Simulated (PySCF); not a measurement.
Run report: C₃H₁₂O₄Si₂, NMR shielding calculation

C₃H₁₂O₄Si₂ ((OMe)3Si-O-SiH3), computed with GIAO PBE0/pcSseg-1 NMR shielding, non-relativistic, gas phase (PySCF 2.14.0).

The geometry comes from this level: PBE0-D3(BJ)/def2-SVP. It belongs to a series of runs on one base structure; here: OMe, O. Figures and captions count atoms from 1; the log counts them from 0 in places.

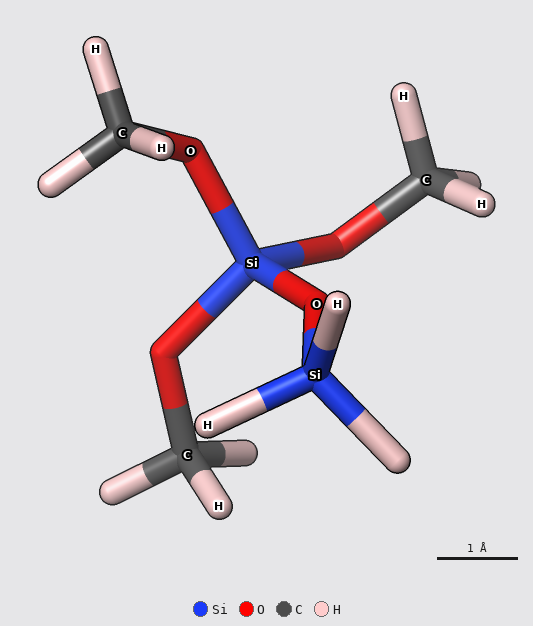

Fig. 1: The structure as given in the input (stick view, seen at a tilt).

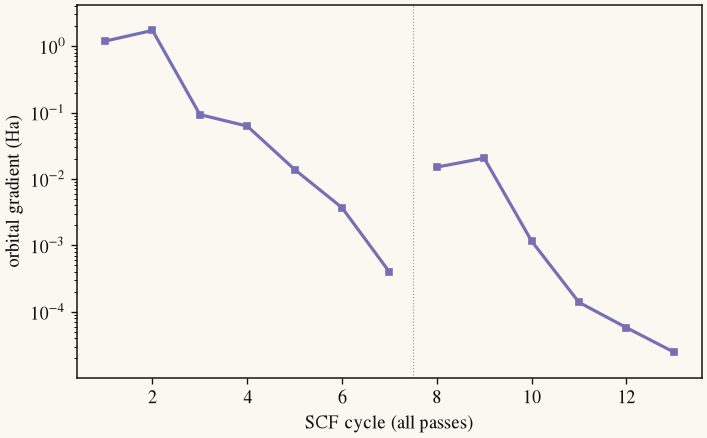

Fig. 2: Convergence of the self-consistent field: orbital gradient against the SCF cycle. The dotted line marks the change from a coarse to the final integration grid. The first 7 cycles use a coarse grid, the final grid takes over at cycle 8, and the field converges after 13 cycles in all.

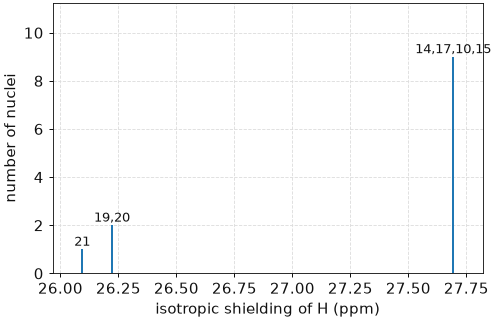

Fig. 3: Isotropic shieldings of the hydrogen nuclei in this fixed geometry, labelled by atom number; shielding grows to the right, so chemical shift grows to the left. The least shielded is H21 (26.1 ppm), the most shielded H13 (27.8 ppm).

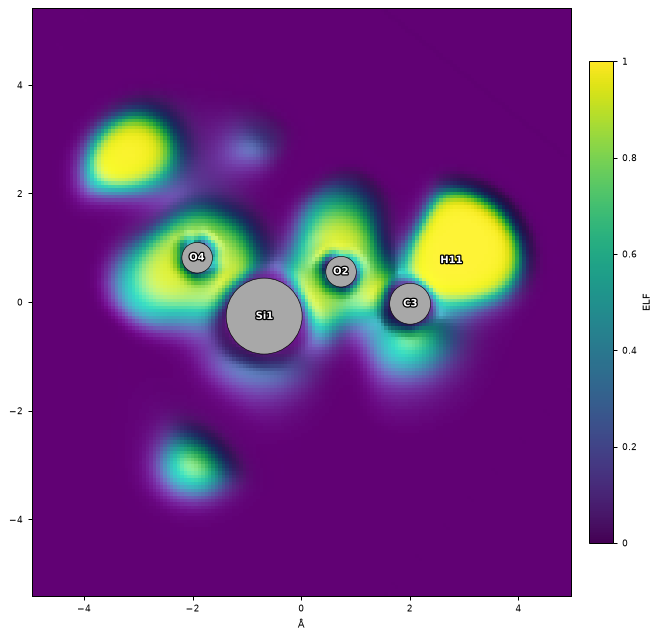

Fig. 4: Electron localisation function on the plane of atoms Si1, O2 and C3. Grey discs, where drawn, cover atomic cores. The section cuts through Si, O, C and H sites. C–O (1.40 Å): the ELF peaks at about 0.90 between the atoms (a polar covalent bond). Si–O (1.64 Å): the ELF peaks at about 0.85 between the atoms (a shared but strongly polarised pair). C–H (1.10 Å): the ELF climbs to about 1 towards the hydrogen, as it does in any bond to H (a covalent bond by its length).

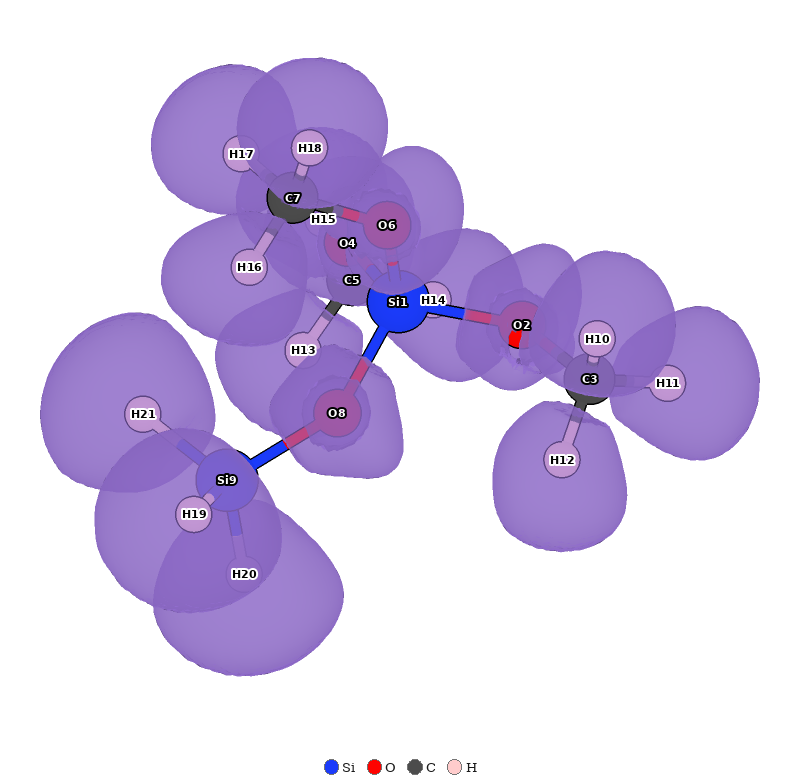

Fig. 5: Isosurface of the ELF at 0.75 (purple), seen from the side. Core shells and regions of very low density are left out. Values along some short contacts: Si–O (1.64 Å): the ELF peaks at about 0.85 between the atoms, which marks a polar covalent bond.

These pictures come from the run below.

## Input file
```
{"job": {"kind": "nmr", "xc": "PBE0", "basis": "pcSseg-1"}, "charge": 0, "multiplicity": 1}
Si    -0.502341    -0.242700    -0.008532
O     -1.888795     0.451305     0.510684
C     -2.191657     0.746561     1.847900
O     -0.529058    -0.323099    -1.645372
C     -0.742471     0.765398    -2.502792
O     -0.389371    -1.758432     0.600979
C      0.727362    -2.594565     0.476715
O      0.780245     0.656060     0.504763
Si     2.324023     1.168499     0.202840
H     -2.215412    -0.165574     2.468621
H     -3.185325     1.216938     1.887926
H     -1.458290     1.446008     2.286188
H      0.109473     1.469785    -2.493215
H     -1.654978     1.323730    -2.232887
H     -0.857681     0.388192    -3.529817
H      1.633632    -2.140781     0.918447
H      0.940549    -2.837861    -0.578713
H      0.526179    -3.534792     1.011478
H      3.211650     0.754350     1.328374
H      2.340930     2.655929     0.085760
H      2.834597     0.571048    -1.068938
```

The first line tells a small driver script what to run in PySCF; the rest is the geometry in Å.

Launch command:
```bash
OMP_NUM_THREADS=2 python <driver script> task.json out
```

## What the program printed
```
coarse grid: 18296 points
cycle   1  E = -1000.4941380453  dE =  1.035e+00  |g| = 1.189e+00  |ddm| = 4.037e+00
cycle   2  E = -1000.2126844285  dE =  2.815e-01  |g| = 1.722e+00  |ddm| = 1.924e+00
cycle   3  E = -1000.7356713709  dE = -5.230e-01  |g| = 9.319e-02  |ddm| = 1.258e+00
cycle   4  E = -1000.7366649460  dE = -9.936e-04  |g| = 6.245e-02  |ddm| = 1.013e-01
cycle   5  E = -1000.7373443001  dE = -6.794e-04  |g| = 1.389e-02  |ddm| = 4.602e-02
cycle   6  E = -1000.7373742150  dE = -2.991e-05  |g| = 3.696e-03  |ddm| = 9.765e-03
cycle   7  E = -1000.7373770129  dE = -2.798e-06  |g| = 3.982e-04  |ddm| = 2.591e-03
final grid: 166776 points
cycle   8  E = -1000.8305297066  dE = -1.901e-05  |g| = 1.509e-02  |ddm| = 2.059e-02
cycle   9  E = -1000.8304961787  dE =  3.353e-05  |g| = 2.059e-02  |ddm| = 1.819e-02
cycle  10  E = -1000.8305698434  dE = -7.366e-05  |g| = 1.163e-03  |ddm| = 1.109e-02
cycle  11  E = -1000.8305701397  dE = -2.964e-07  |g| = 1.392e-04  |ddm| = 9.436e-04
cycle  12  E = -1000.8305701434  dE = -3.650e-09  |g| = 5.797e-05  |ddm| = 1.511e-04
cycle  13  E = -1000.8305701439  dE = -5.241e-10  |g| = 2.487e-05  |ddm| = 5.640e-05
converged SCF energy = -1000.8305701439

GIAO shielding tensors (ppm)
atom      isotropic    diamagn.    paramagn.     s11        s22        s33       span
  0 Si     437.330     886.272    -448.942    417.454    444.745    449.791     32.337
  1 O      312.129     400.535     -88.406    247.645    326.311    362.433    114.788
  2 C      132.376     242.170    -109.795    105.750    107.250    184.127     78.377
  3 O      313.340     401.408     -88.069    252.658    325.729    361.632    108.974
  4 C      132.487     243.041    -110.555    105.705    108.254    183.501     77.796
  5 O      310.715     400.125     -89.410    247.194    322.669    362.282    115.088
  6 C      132.707     243.825    -111.118    106.360    108.037    183.725     77.365
  7 O      304.936     405.286    -100.349    269.505    313.048    332.256     62.752
  8 Si     391.801     879.979    -488.178    344.796    360.345    470.264    125.468
  9 H       27.657      28.872      -1.215     23.016     25.678     34.277     11.261
 10 H       27.729      27.362       0.368     23.278     25.102     34.808     11.530
 11 H       27.688      29.813      -2.125     22.815     26.200     34.048     11.233
 12 H       27.795      30.670      -2.874     22.939     26.409     34.038     11.099
 13 H       27.618      29.470      -1.852     22.870     25.964     34.020     11.150
 14 H       27.664      27.932      -0.268     23.271     24.991     34.730     11.459
 15 H       27.775      30.876      -3.101     23.005     26.615     33.706     10.701
 16 H       27.642      29.984      -2.342     23.283     25.586     34.055     10.772
 17 H       27.673      27.847      -0.174     23.186     25.122     34.711     11.525
 18 H       26.217      29.096      -2.879     22.714     24.434     31.503      8.788
 19 H       26.228      29.157      -2.930     22.784     24.341     31.558      8.774
 20 H       26.094      30.271      -4.177     22.698     24.867     30.717      8.019
```

## Results in brief

| quantity | value |
| --- | --- |
| outcome | converged |
| total energy | −1000.830570 hartree |
| HOMO | −8.17 eV |
| LUMO | 0.21 eV |
| dipole moment | 1.46 D |
| isotropic shielding, Si | 391.8 to 437.3 ppm |
| isotropic shielding, O | 304.9 to 313.3 ppm |
| isotropic shielding, C | 132.4 to 132.7 ppm |
| isotropic shielding, H | 26.1 to 27.8 ppm |
| hardware | 2 CPU threads, shared host |
| wall time | 36 s (CPU time 89 s) |
| peak memory | 2.1 GiB |

Hardware: 2 threads of Intel Xeon Platinum 8375C. The machine was shared with other jobs.
